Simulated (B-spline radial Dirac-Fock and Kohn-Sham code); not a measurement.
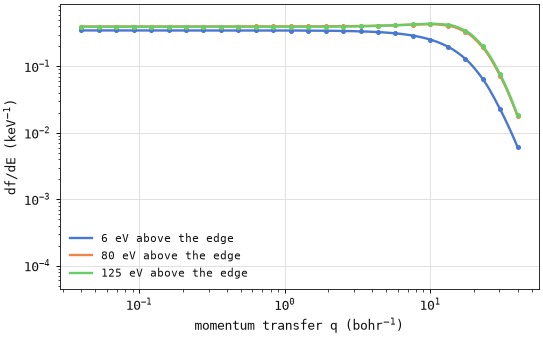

The generalised oscillator strength of one subshell against momentum transfer, at the energies in the key. System: atomic Mt, M3 (3p3/2) edge at 6853.1 eV (a computed orbital energy). The calculation used first Born approximation, a Dirac–Hartree–Slater potential with a Latter tail, continuum alone (no white lines) (a radial B-spline solver).

> What is the optical limit 125 eV above the edge?

0.394 keV⁻¹.

> Is there a maximum at finite q at 125 eV above the edge?

Yes, 0.438 keV⁻¹ near q = 10 bohr⁻¹.
